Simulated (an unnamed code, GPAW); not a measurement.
# A 7-layer slab of Cr(110): work function by functional and basis

How far do functional and basis move the work function of a 7-layer slab of Cr(110)?

Main program and level: GPAW 26.7.0 and the unnamed code; unnamed-code plane waves; slab in vacuum with a dipole correction, relaxation, in the first sound run; inputs show where later runs differ.

## (1) Set-up

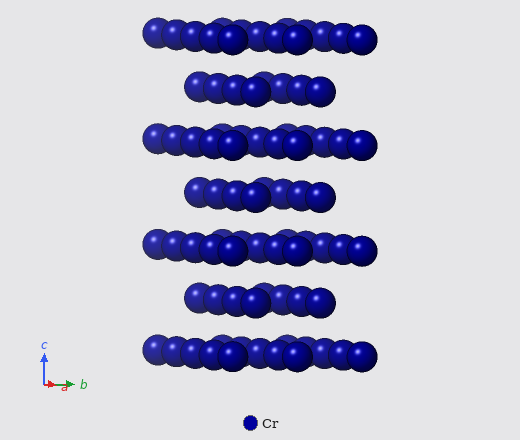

The cell as given, from the side, with the c axis up (chromium blue). 4×2×1 cells are drawn. Some periodic images of atoms are drawn too.

The cell holds 7 atoms: 7 Cr. Its edges and angles: a = 2.494 Å, b = 2.494 Å, c = 28.219 Å, α = 90.0°, β = 90.0°, γ = 70.5°. Vacuum lies along c.

## (2) Relaxing the atoms

The atoms are relaxed first, since the surface dipole, and with it the work function, follows the positions of the outer layers. The lowest 3 atoms are held at bulk positions and keep their forces.

File input.yaml:

```yaml
crystal:
  lattice:
    - [2.0364675298, -1.44, 0.0]
    - [2.0364675298, 1.44, 0.0]
    - [0.0, 0.0, 28.2188051789]
  atoms:
    - { symbol: Cr, position: [0.0, 0.0, 0.2834988919] }
    - { symbol: Cr, position: [0.5, 0.5, 0.355665928] }
    - { symbol: Cr, position: [0.0, 0.0, 0.427832964] }
    - { symbol: Cr, position: [0.5, 0.5, 0.5] }
    - { symbol: Cr, position: [0.0, 0.0, 0.572167036] }
    - { symbol: Cr, position: [0.5, 0.5, 0.644334072] }
    - { symbol: Cr, position: [0.0, 0.0, 0.7165011081] }
kpoints:
  mp_grid: { grid: [13, 13, 1] }
hamiltonian:
  xc: pbe
scf:
  occupations: { method: fermi_dirac, width: 0.1 }
efield:
  axis: 3
  dipole_correction: true
  ramp_width: 0.05
relax:
  f_tol: 0.02
  max_steps: 60
  constraints: [{ sites: [0, 1, 2] }]
output:
  write_potential: true
  write_density: true
  volumetric_format: npy
```

Run with:

```sh
$ dft run input.yaml --threads 4 --pin off --max-ram 8192MiB --backend cpu --events-out ev --progress --plain --runs-dir out
```

Numbers of over 12 decimals in the logs are rounded to 6 here.

Output:

```text
Engine: dft, aarch64-unknown-linux-gnu
Pseudopotentials: kind: paw
Pseudopotential: Cr, paw, valence charge 14, recommended cutoff 420 eV (normal), Cr.paw
Functional definition: PBE
  parameter kappa = 0.804
  parameter beta = 0.066725
  exchange = pbe_x(kappa = kappa, mu = beta*pi^2/3)
  correlation = pbe_c(beta = beta)
Crystal: 7 atoms, lattice volume = 165.504 Å³
Basis set: ecut = 420 eV, 3221 PW (Γ), exchange–correlation on 36×36×384 points (8 copies of the dense FFT grid, shifted against one another)
Bands: 59, of which v1, the nominal top of the filled ones, is band 49 counted from 1 (48 counted from 0)
Symmetry: 4 space group operations
k-points: 49 of 169
Non-local potential: Cr, projectors of the file, l = 0: 3, l = 1: 2, l = 2: 3, l = 3: 1
PAW form: soft (Blöchl's): semilocal exchange-correlation on the pseudo side does not see the compensation charge
PAW one-centre angular grid: Cr, 590 points (default); XC on 64 Gauss nodes
Initial density: superposition of atomic densities (neutral atoms: chi_scale 0, normalization atom), corrected by the library's trained network
Initial wavefunctions: pseudopotential atomic-orbital guess
Functional: x = pbe(κ = 0.804, μ = 0.219515), c = pbe(β = 0.066725)
SCF iter   1: F=—  HF=-23641.852954 eV  |F-HF|=—  |Δ(HF+E_count)|=         —  Δρ=1.95e-2  dr2=9.82e0  ethr=1.77e-3  p=0.000 e·Å  D=4.79e-14 V/Å  ΔV_dip=-0.00 eV  dr2_dipole=9.50e-7  V_vac-E_F(+/−)=4.29/4.29 eV  ⟨swp⟩=7.1  Hψ=25993  notcnv=0  defer=8
efield: sawtooth ramp at fractional position 0.9750 (placed from the atoms, in the widest stretch of the axis that holds none; the zero of the levels goes with the place), width 0.0500; the density the first Hamiltonian is built on has a dipole p = 0.000 e·Å; the dipole correction subtracts the counter field D = 4.79e-14 V/Å, which shifts the + side's vacuum level by -0.00 eV against the − side's; the planar-averaged density in the ramp window peaks in size at 5.3e-5 e/Å³
automatic band count: the SCF goes on with 69 bands, as 59 were too few: the levels above may hold too much charge
preconditioner: auto → LDOS  [metal: Δε(μ)=0.006 eV  Ē_g=4.028 eV  σ=0.100 eV  W_gap=0.02  n_scr=22 (ndim 8)  ℏωp=18.7 eV  f_vac=0.448  D(μ)=6.33/eV (n_scr^D=22)  β→1.0]
SCF iter   2: F=—  HF=-23641.756951 eV  |F-HF|=—  |Δ(HF+E_count)|=   9.60e-2  Δρ=8.45e-3  dr2=5.81e-1  ethr=1.77e-3  p=0.000 e·Å  D=2.05e-5 V/Å  ΔV_dip=-0.00 eV  dr2_dipole=7.01e-8  V_vac-E_F(+/−)=4.80/4.80 eV  ⟨swp⟩=1.9  Hψ=4313  notcnv=0  defer=20
SCF iter   3: F=—  HF=-23641.748659 eV  |F-HF|=—  |Δ(HF+E_count)|=   8.29e-3  Δρ=3.62e-3  dr2=3.09e-2  ethr=5.92e-4  p=0.000 e·Å  D=9.57e-6 V/Å  ΔV_dip=-0.00 eV  dr2_dipole=2.28e-9  V_vac-E_F(+/−)=4.78/4.78 eV  ⟨swp⟩=2.0  Hψ=4127  notcnv=0  defer=26
SCF iter   4: F=—  HF=-23641.746477 eV  |F-HF|=—  |Δ(HF+E_count)|=   2.18e-3  Δρ=4.06e-4  dr2=1.27e-3  ethr=3.15e-5  p=0.000 e·Å  D=4.25e-6 V/Å  ΔV_dip=-0.00 eV  dr2_dipole=2.13e-8  V_vac-E_F(+/−)=4.81/4.81 eV  ⟨swp⟩=1.7  Hψ=4003  notcnv=0  defer=26
SCF iter   5: F=—  HF=-23641.746578 eV  |F-HF|=—  |Δ(HF+E_count)|=   1.01e-4  Δρ=3.32e-4  dr2=3.56e-4  ethr=1.30e-6  p=0.000 e·Å  D=1.78e-6 V/Å  ΔV_dip=-0.00 eV  dr2_dipole=8.42e-9  V_vac-E_F(+/−)=4.85/4.85 eV  ⟨swp⟩=2.2  Hψ=4637  notcnv=0  defer=21
SCF iter   6: F=—  HF=-23641.746563 eV  |F-HF|=—  |Δ(HF+E_count)|=   1.53e-5  Δρ=1.91e-4  dr2=7.94e-5  ethr=3.63e-7  p=0.000 e·Å  D=4.29e-7 V/Å  ΔV_dip=-0.00 eV  dr2_dipole=1.41e-9  V_vac-E_F(+/−)=4.86/4.86 eV  ⟨swp⟩=2.1  Hψ=4345  notcnv=0  defer=21
SCF iter   7: F=-23641.746560 eV  HF=-23641.746557 eV  |F-HF|=2.50e-6  |Δ(HF+E_count)|=   5.28e-6  Δρ=2.94e-5  dr2=2.73e-6  ethr=1.02e-8  p=-0.000 e·Å  D=-3.58e-8 V/Å  ΔV_dip=0.00 eV  dr2_dipole=3.62e-12  V_vac-E_F(+/−)=4.87/4.87 eV  ⟨swp⟩=11.0  Hψ=27618  notcnv=0
SCF 1 converged in 7 iterations: F = -23641.746560 eV  dr2 = 2.73e-6
  greatest PAW one-centre occupation: 1.000 electrons in one spin orbital (limit 2), on the Cr atom at site 3 (counted from 0), in its partial waves of l = 0
relax step   1: F+E_penalty+E_count = -23641.74655974 eV  Δ(F+E_penalty+E_count) = +0.000e0 eV  max|allowed force component| = 7.252e-1 eV/Å  Δτ_max = 0.0000 Å  (7 SCF iters, dr2 threshold 1.00e-5 eV, accepted)
Bands: 69, of which v1, the nominal top of the filled ones, is band 49 counted from 1 (48 counted from 0)
Initial density: handed on by an earlier stage of this run
Initial wavefunctions: those handed on with the density
SCF iter   1: F=—  HF=-23641.913079 eV  |F-HF|=—  |Δ(HF+E_count)|=         —  Δρ=2.30e-2  dr2=4.39e0  ethr=3.10e-3  p=0.000 e·Å  D=1.08e-6 V/Å  ΔV_dip=-0.00 eV  dr2_dipole=1.43e0  V_vac-E_F(+/−)=4.86/4.86 eV  ⟨swp⟩=4.4  Hψ=8794  notcnv=0  defer=19
efield: sawtooth ramp at fractional position 0.9750 (handed on by an earlier solve), width 0.0500; the density the first Hamiltonian is built on has a dipole p = 0.000 e·Å; the dipole correction subtracts the counter field D = 1.08e-6 V/Å, which shifts the + side's vacuum level by -0.00 eV against the − side's; the planar-averaged density in the ramp window peaks in size at 7.0e-6 e/Å³
preconditioner: auto → LDOS  [metal: Δε(μ)=0.008 eV  Ē_g=4.101 eV  σ=0.100 eV  W_gap=0.02  n_scr=22 (ndim 8)  ℏωp=18.7 eV  f_vac=0.452  D(μ)=6.89/eV (n_scr^D=44)  β→1.0]
SCF iter   2: F=—  HF=-23641.858029 eV  |F-HF|=—  |Δ(HF+E_count)|=   5.51e-2  Δρ=1.55e-2  dr2=4.66e-1  ethr=3.10e-3  p=-0.000 e·Å  D=-2.41e-4 V/Å  ΔV_dip=0.01 eV  dr2_dipole=9.28e-3  V_vac-E_F(+/−)=4.89/4.89 eV  ⟨swp⟩=2.0  Hψ=4557  notcnv=0  defer=25
SCF iter   3: F=—  HF=-23641.825034 eV  |F-HF|=—  |Δ(HF+E_count)|=   3.30e-2  Δρ=1.12e-2  dr2=2.19e-1  ethr=4.76e-4  p=0.005 e·Å  D=5.90e-3 V/Å  ΔV_dip=-0.17 eV  dr2_dipole=5.17e-3  V_vac-E_F(+/−)=4.71/4.88 eV  ⟨swp⟩=2.3  Hψ=6151  notcnv=0  defer=26
SCF iter   4: F=—  HF=-23641.804089 eV  |F-HF|=—  |Δ(HF+E_count)|=   2.09e-2  Δρ=1.15e-3  dr2=7.06e-3  ethr=2.23e-4  p=0.003 e·Å  D=3.37e-3 V/Å  ΔV_dip=-0.10 eV  dr2_dipole=2.92e-3  V_vac-E_F(+/−)=4.78/4.88 eV  ⟨swp⟩=2.1  Hψ=5060  notcnv=0  defer=26
SCF iter   5: F=—  HF=-23641.803072 eV  |F-HF|=—  |Δ(HF+E_count)|=   1.02e-3  Δρ=2.85e-4  dr2=1.21e-3  ethr=7.21e-6  p=0.003 e·Å  D=2.91e-3 V/Å  ΔV_dip=-0.08 eV  dr2_dipole=8.60e-4  V_vac-E_F(+/−)=4.80/4.88 eV  ⟨swp⟩=2.0  Hψ=4478  notcnv=0  defer=26
SCF iter   6: F=—  HF=-23641.803142 eV  |F-HF|=—  |Δ(HF+E_count)|=   6.96e-5  Δρ=4.24e-4  dr2=4.41e-4  ethr=1.23e-6  p=0.002 e·Å  D=2.71e-3 V/Å  ΔV_dip=-0.08 eV  dr2_dipole=9.32e-5  V_vac-E_F(+/−)=4.80/4.88 eV  ⟨swp⟩=2.0  Hψ=4624  notcnv=0  defer=26
[...]
SCF iter   2: F=—  HF=-23641.833150 eV  |F-HF|=—  |Δ(HF+E_count)|=   1.41e-2  Δρ=9.21e-3  dr2=1.93e-1  ethr=9.38e-4  p=0.003 e·Å  D=3.30e-3 V/Å  ΔV_dip=-0.09 eV  dr2_dipole=1.24e-3  V_vac-E_F(+/−)=4.79/4.88 eV  ⟨swp⟩=2.0  Hψ=4267  notcnv=0  defer=23
SCF iter   3: F=—  HF=-23641.820582 eV  |F-HF|=—  |Δ(HF+E_count)|=   1.26e-2  Δρ=5.81e-3  dr2=6.34e-2  ethr=1.97e-4  p=0.005 e·Å  D=6.00e-3 V/Å  ΔV_dip=-0.17 eV  dr2_dipole=1.40e-3  V_vac-E_F(+/−)=4.71/4.88 eV  ⟨swp⟩=2.1  Hψ=5328  notcnv=0  defer=23
SCF iter   4: F=—  HF=-23641.815754 eV  |F-HF|=—  |Δ(HF+E_count)|=   4.83e-3  Δρ=7.37e-4  dr2=3.31e-3  ethr=6.47e-5  p=0.004 e·Å  D=4.89e-3 V/Å  ΔV_dip=-0.14 eV  dr2_dipole=1.12e-3  V_vac-E_F(+/−)=4.74/4.88 eV  ⟨swp⟩=2.2  Hψ=5031  notcnv=0  defer=23
SCF iter   5: F=—  HF=-23641.815392 eV  |F-HF|=—  |Δ(HF+E_count)|=   3.62e-4  Δρ=1.73e-4  dr2=5.75e-4  ethr=3.37e-6  p=0.004 e·Å  D=4.85e-3 V/Å  ΔV_dip=-0.14 eV  dr2_dipole=3.61e-4  V_vac-E_F(+/−)=4.74/4.88 eV  ⟨swp⟩=2.0  Hψ=4407  notcnv=0  defer=23
SCF iter   6: F=—  HF=-23641.815401 eV  |F-HF|=—  |Δ(HF+E_count)|=   9.60e-6  Δρ=2.54e-4  dr2=2.31e-4  ethr=5.86e-7  p=0.004 e·Å  D=4.78e-3 V/Å  ΔV_dip=-0.13 eV  dr2_dipole=8.31e-5  V_vac-E_F(+/−)=4.74/4.88 eV  ⟨swp⟩=2.0  Hψ=4705  notcnv=0  defer=23
SCF iter   7: F=—  HF=-23641.815401 eV  |F-HF|=—  |Δ(HF+E_count)|=   6.71e-7  Δρ=1.08e-4  dr2=2.28e-5  ethr=2.36e-7  p=0.004 e·Å  D=4.78e-3 V/Å  ΔV_dip=-0.13 eV  dr2_dipole=1.36e-6  V_vac-E_F(+/−)=4.74/4.88 eV  ⟨swp⟩=2.0  Hψ=4157  notcnv=0  defer=23
SCF iter   8: F=-23641.815395 eV  HF=-23641.815397 eV  |F-HF|=2.34e-6  |Δ(HF+E_count)|=   3.35e-6  Δρ=1.54e-5  dr2=2.10e-6  ethr=7.54e-9  p=0.004 e·Å  D=4.81e-3 V/Å  ΔV_dip=-0.14 eV  dr2_dipole=9.25e-7  V_vac-E_F(+/−)=4.74/4.88 eV  ⟨swp⟩=12.6  Hψ=27050  notcnv=0
SCF 3 converged in 8 iterations: F = -23641.815395 eV  dr2 = 2.10e-6
  Residual-converged pass: ⟨swp⟩=1.0  Hψ=3578  notcnv=0  max |occ|·‖R‖ = 7.1e-9 eV (tolerance 1.0e-8 eV)  dr2=2.10e-6  dr2_onsite=8.91e-8  max |Δocc| = 9.6e-11
relax step   3: F+E_penalty+E_count = -23641.81539490 eV  Δ(F+E_penalty+E_count) = -1.229e-2 eV  max|allowed force component| = 1.565e-2 eV/Å  Δτ_max = 0.0937 Å  (8 SCF iters, dr2 threshold 7.39e-6 eV, accepted)
iter 1 solved again at ethr=2.12e-9 eV; its pass at ethr=3.10e-3 eV (dr2=2.07e-6 eV) is discarded
SCF iter   1: F=—  HF=-23641.815444 eV  |F-HF|=—  |Δ(HF+E_count)|=         —  Δρ=1.55e-5  dr2=2.08e-6  ethr=2.12e-9  p=0.004 e·Å  D=4.81e-3 V/Å  ΔV_dip=-0.14 eV  dr2_dipole=9.04e-7  V_vac-E_F(+/−)=4.74/4.88 eV  ⟨swp⟩=1.3  Hψ=8278  notcnv=0  defer=23
efield: sawtooth ramp at fractional position 0.9750 (handed on by an earlier solve), width 0.0500; the density the first Hamiltonian is built on has a dipole p = 0.004 e·Å; the dipole correction subtracts the counter field D = 4.81e-3 V/Å, which shifts the + side's vacuum level by -0.14 eV against the − side's; the planar-averaged density in the ramp window peaks in size at 1.4e-5 e/Å³
preconditioner: auto → LDOS  [metal: Δε(μ)=0.004 eV  Ē_g=4.125 eV  σ=0.100 eV  W_gap=0.01  n_scr=22 (ndim 8)  ℏωp=18.7 eV  f_vac=0.455  D(μ)=6.44/eV (n_scr^D=22)  β→1.0]
SCF iter   2: F=—  HF=-23641.815398 eV  |F-HF|=—  |Δ(HF+E_count)|=   4.59e-5  Δρ=4.40e-5  dr2=4.88e-6  ethr=2.12e-9  p=0.004 e·Å  D=4.82e-3 V/Å  ΔV_dip=-0.14 eV  dr2_dipole=1.08e-6  V_vac-E_F(+/−)=4.74/4.88 eV  ⟨swp⟩=2.0  Hψ=5607  notcnv=0  defer=23
SCF iter   3: F=—  HF=-23641.815398 eV  |F-HF|=—  |Δ(HF+E_count)|=   3.85e-7  Δρ=9.97e-6  dr2=7.51e-7  ethr=2.12e-9  p=0.004 e·Å  D=4.81e-3 V/Å  ΔV_dip=-0.14 eV  dr2_dipole=3.56e-7  V_vac-E_F(+/−)=4.74/4.88 eV  ⟨swp⟩=2.0  Hψ=4557  notcnv=0  defer=23
SCF iter   4: F=-23641.815398 eV  HF=-23641.815398 eV  |F-HF|=8.60e-8  |Δ(HF+E_count)|=   8.77e-9  Δρ=5.63e-6  dr2=7.61e-8  ethr=1.02e-10  p=0.004 e·Å  D=4.81e-3 V/Å  ΔV_dip=-0.14 eV  dr2_dipole=1.60e-8  V_vac-E_F(+/−)=4.74/4.88 eV  ⟨swp⟩=9.5  Hψ=22640  notcnv=0
SCF 4 converged in 4 iterations: F = -23641.815398 eV  dr2 = 7.61e-8
relax step   4: F+E_penalty+E_count = -23641.81539760 eV  Δ(F+E_penalty+E_count) = -2.704e-6 eV  max|allowed force component| = 1.567e-2 eV/Å  Δτ_max = 0.0000 Å  (4 SCF iters, accepted)
NSCF: frozen V_eff on 49 k-points
the band table was solved once a step of the walk had ended and its energy, with any forces and stress, was formed, with the checks that follow a solve (16269 applications of the Hamiltonian). They found nothing against the state; the energy, forces and stress were not computed again (output.eigenvalues in the input reference)
WARN: The output density's exchange-correlation potential varies sharply where the density is thin. Do not read a vacuum level from v_tot or v_xc, or from such a field of the output density. On a cell that repeats whose density bears no net charge and no dipole along the vacuum's axis use v_es (v_loc + v_h of the components); under efield.dipole_correction with no amplitude use v_es + v_field, which holds any externa [...]
SCF converged after 4 iterations
Free energy (F): -23641.815398 eV
Harris-Foulkes:  -23641.815398 eV  (|F-HF|=8.60e-8)
Internal energy: -23641.598228 eV  (E = F + TS)
E sigma→0 (E₀):  -23641.706813 eV
Entropy (-TS):   -0.217170 eV (-31.024 meV/atom)
Fermi energy:    7.162444 eV
Dipole field:    D = 0.004623 V/Å  (p = 0.004228 e·Å, saw-weighted, corrected)
Work function:   Φ+ = 4.7439 eV   Φ− = 4.8743 eV
Levels:          The Fermi level and band energies are counted from a zero that moves with the ramp; work functions are not
--- Per-component energies (eV) ---
  E_band       = -2205.640466
  E_kinetic    = 2397.714418
  E_local      = -187976.559867  (includes V_loc(G=0)·N_el)
  E_nonlocal   = 551.145420
  E_hartree    = 92872.130128
  E_xc         = -977.119753
  E_vxc        = -1246.354175  (∫ρ·V_xc dr)
  E_paw        = -8364.357425  (= ΣΔE_a)
  E_vpaw       = -1675.872345  (= ΣTr[D̂ρ^β])
  E_aug_tail   = 0.002540  (compensation charges beyond the density's cutoff)
  E_efield     = 0.000010  (sawtooth field / dipole correction)
  E_vefield    = 0.032545  (∫n·V_field dr)
  E_ewald      = 77855.446301
  E_smearing   = -0.217170  (= −TS)
  E_closure    = -0.000000  (closes the sum)
  Σ components = -23641.815398   (vs F -23641.815398, Δ=0.00e0)
--- Forces (eV/Å), atoms counted from 1 ---
  atom   1  Cr     0.00000000     0.00000000     0.72371456
  atom   2  Cr     0.00000000    -0.00000000    -0.48282535
  atom   3  Cr     0.00000000    -0.00000000    -0.25358537
  atom   4  Cr     0.00000000     0.00000000     0.01567086
  atom   5  Cr     0.00000000    -0.00000000    -0.01324746
  atom   6  Cr     0.00000000     0.00000000     0.00008336
  atom   7  Cr     0.00000000     0.00000000     0.01026358
  max |Σ_I F_I| component: 7.42e-5 eV/Å
--- Band table (eV; the first three rows and the last of 49) ---
  k-point 0: bands = [... 45 lower, 6.2918, 6.3079, 6.3451, 6.6284, 6.8341, 7.2071, 7.5878, 7.9458, ... 16 higher]
  k-point 1: bands = [... 45 lower, 6.2548, 6.4079, 6.4913, 6.5867, 6.8070, 7.2020, 7.3684, 7.5622, ... 16 higher]
  k-point 2: bands = [... 45 lower, 6.1099, 6.1260, 6.5141, 6.6939, 6.8335, 6.9327, 7.2240, 7.7398, ... 16 higher]
  k-point 48: bands = [... 45 lower, 7.3759, 7.7678, 7.8579, 7.9194, 8.1006, 8.1532, 8.3244, 8.3989, ... 16 higher]
--- Relaxed structure (4 steps of the walk, 4 accepted, 0 SCFs on fresh bases) ---
  F+E_penalty+E_count = -23641.81539760 eV   max|allowed force component| = 1.567e-2 eV/Å
  atoms:
    - { symbol: Cr, position: [0.0, 0.0, 0.2834988919] }
    - { symbol: Cr, position: [0.5, 0.5, 0.355666] }
    - { symbol: Cr, position: [0.0, 0.0, 0.427832964] }
    - { symbol: Cr, position: [0.5, 0.5, 0.498288] }
    - { symbol: Cr, position: [1.692265979958648e-18, -1.692265979958648e-18, 0.569056] }
    - { symbol: Cr, position: [0.5, 0.5, 0.640291] }
    - { symbol: Cr, position: [4.86495775174895e-18, -4.86495775174895e-18, 0.707557] }
```

It took 62 s on 4 threads of Arm Neoverse V2, shared host; peak memory 0.78 GiB.

This run has no spin polarisation, although Cr can carry a moment.

Step by step:

```tsv
step	energy less that of the first step (eV)	largest force component (eV/Å)
1	0.0000	0.7252
2	-0.0565	0.3439
3	-0.0688	0.0157
4	-0.0688	0.0157
```

The run keeps the 4 symmetry operations that it works with, so distortions that break them were not tested.

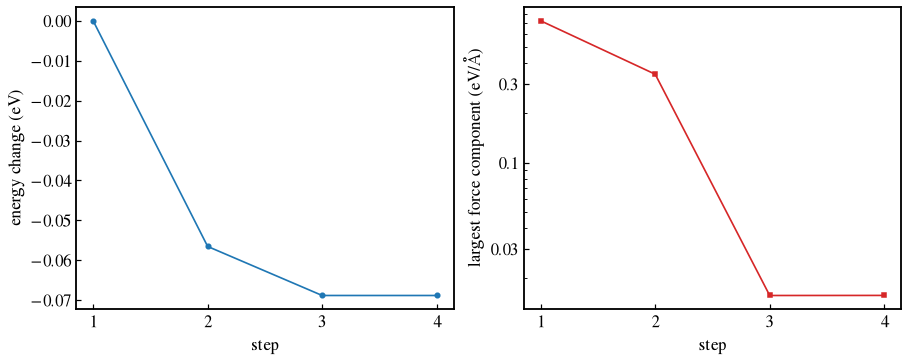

Energy and largest force along the relaxation.

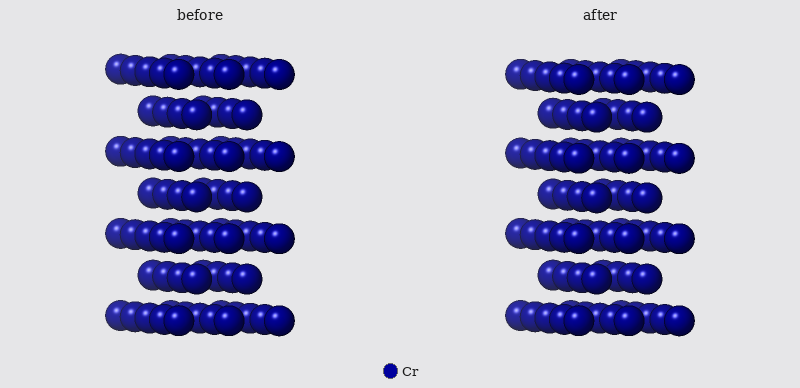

Before and after, at one scale.

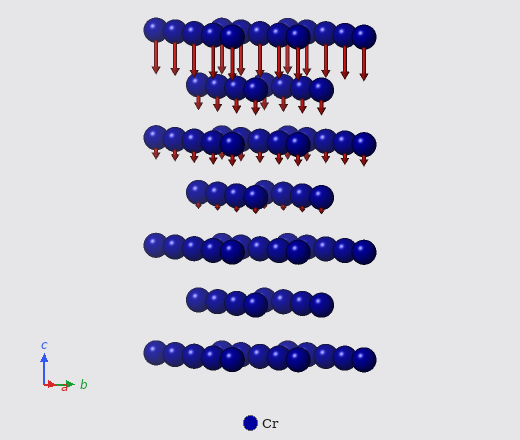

Displacements in the relaxation, exaggerated; the longest in the cell stands for 0.25 Å. 4×2×1 cells are drawn. Some periodic images of atoms are drawn too.

The atoms that moved most (Å):

```tsv
atom	dx	dy	dz	length
Cr7	0.000	0.000	-0.252	0.252
Cr6	0.000	0.000	-0.114	0.114
Cr5	0.000	0.000	-0.088	0.088
Cr4	0.000	0.000	-0.048	0.048
```

This step gave:

| Quantity | Value |
| --- | --- |
| free energy | -23641.8154 eV |
| smearing term TS | 0.2172 eV |
| symmetry operations | 4 |
| upper work function | 4.744 eV |
| lower work function | 4.874 eV |
| dipole along the normal | 0.004228 e·Å |
| dipole field | 0.004623 V/Å |
| vacuum level above | 11.91 eV |
| vacuum level below | 12.04 eV |

The electrostatic potential energy of an electron (with the applied field's), less the Fermi level, planar mean oscillates, so the rows of the table below give means over windows of 2.06 Å about each position, cut where the curve ends. Its maxima inside the range that stand out by 2 % of the span (Å: eV): 9.0: -2.04, 11.0: -2.05, 13.1: -2.48, 15.0: -2.61, 17.0: -2.33, 19.0: -3.74. Its minima: 7.9: -16.1, 10.0: -16.5, 12.1: -16.5, 14.1: -16.4, 16.0: -16.4, 18.1: -16.6, 20.0: -16.2.

Electrostatic potential energy of an electron (with the applied field's), less the Fermi level, planar mean against z; means over each step:

```tsv
z (Å)	electrostatic potential energy of an electron (with the applied field's), less the Fermi level, planar mean (eV)
1.03	4.87
3.09	4.88
5.15	4.73
7.21	-5.40
9.27	-9.90
11.33	-9.95
13.39	-10.3
15.45	-10.2
17.51	-10.2
19.57	-10.5
21.63	2.30
23.69	4.72
25.75	4.74
27.81	4.75
```

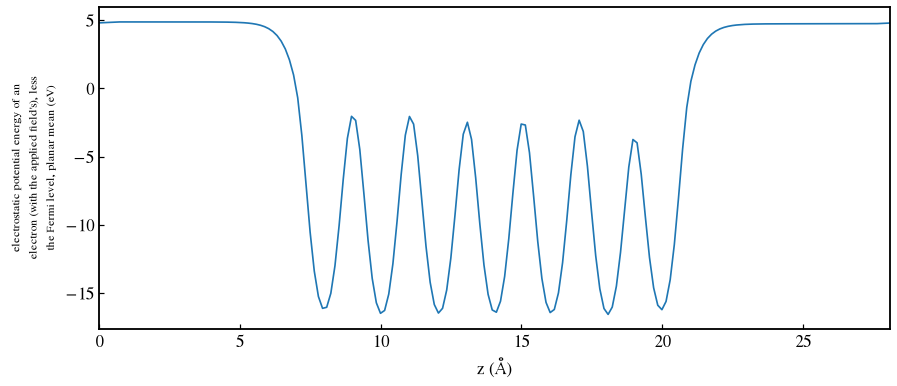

Electrostatic potential energy of an electron (with the applied field's), less the Fermi level, planar mean against z.

(Continued in part 2 of 3.)

[Logs are printed without paths, hosts, clocks, repeated set-up lines and the standing remarks that a program may print on its own settings, such as how far it seeks lower states.]

[Hosts, paths, dates, database ids (printed as entryN), source tags and the programs' standing remarks are cut or masked in the printed files.]
